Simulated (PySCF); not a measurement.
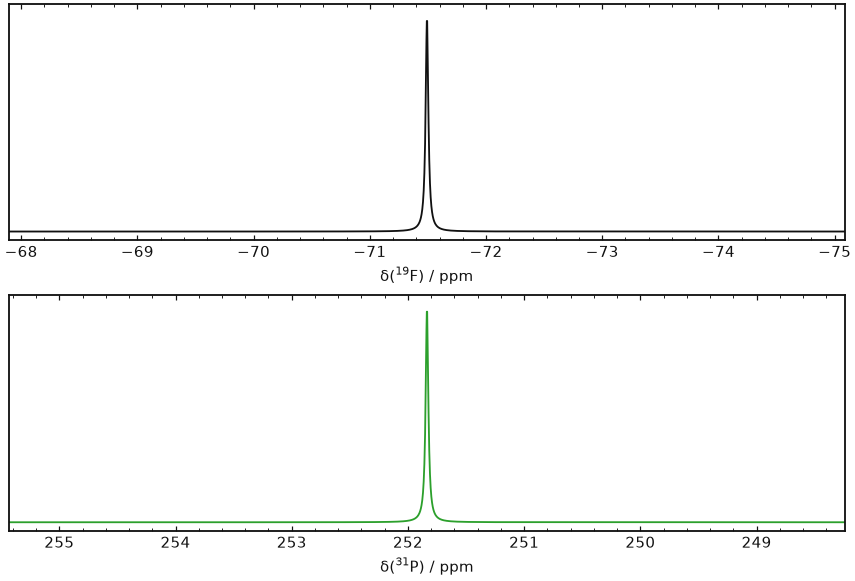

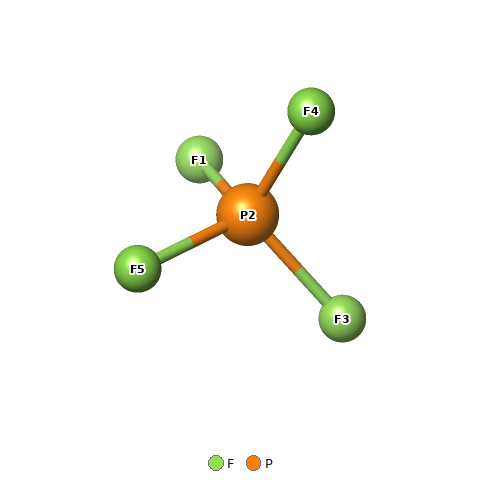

Spectrum and numbered structure of PF₄⁺, SMILES F[P+](F)(F)F. GIAO shifts, PBE0/pcSseg-1 (IEF-PCM acetone), PySCF 2.14.0, at a PBE0-D3(BJ)/def2-SVP geometry (no frequency check), against CFCl₃ for ¹⁹F and PH₃ for ³¹P computed at the same level (¹⁹F: this reference is a hard case for the method, so all values can be off together by tens of ppm, and differences between signals are safer; ³¹P: the usual scale starts at 85 % H₃PO₄ instead). fully decoupled, line heights follow the number of nuclei, widths are arbitrary (no quadrupolar broadening); values of one conformer, averaged over methyl-type rotors and exact or near symmetry.

**Where does the ¹⁹F line lie?**

At −71.5 ppm (F1, F3, F4 and F5).

**Where does the ³¹P line lie?**

At 251.8 ppm (P2).

Run time: the PBE0/pcSseg-1 NMR shielding run behind this (5 atoms in its input) took 3.2 s on one thread of AMD EPYC 7R13, with a peak memory of 0.44 GiB. The host was shared with other jobs, which can slow a run.
